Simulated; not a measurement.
# Layer-resolved density of states of Zr₂CO₂ MXene monolayer

The density of states of Zr₂CO₂ MXene monolayer, projected onto the atoms of each layer (PBE-D3(BJ), 36 × 36 k-points in the plane). Symbols along the top name the layers, the dashed line is the valence edge. The brightest or darkest 1 % of values share one colour.

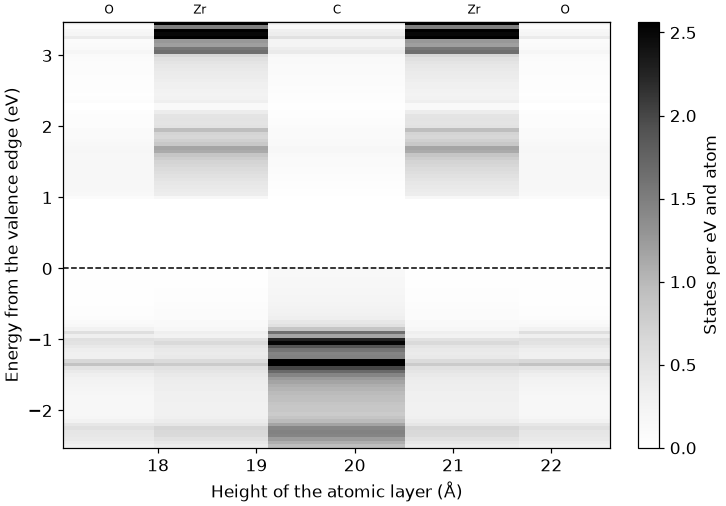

On this mesh of k-points the gap is 0.95 eV, and no layer has states in it. In the top 1 eV of the valence band the C layer at 19.8 Å has the most states per atom (0.38 per eV), in the lowest 1 eV of the conduction band the Zr layers at 18.4 and 21.2 Å (0.63). Whether such a sheet can be made isn't tested here.

Values given without a source come from calculations.

Measured cost: 60 s on 4 threads of Arm Neoverse V1, shared host (SCF, bands and DOS, PBE-D3(BJ), Zr2CO2, 5 atoms, k-mesh 36×36×1, cutoff 420 eV).
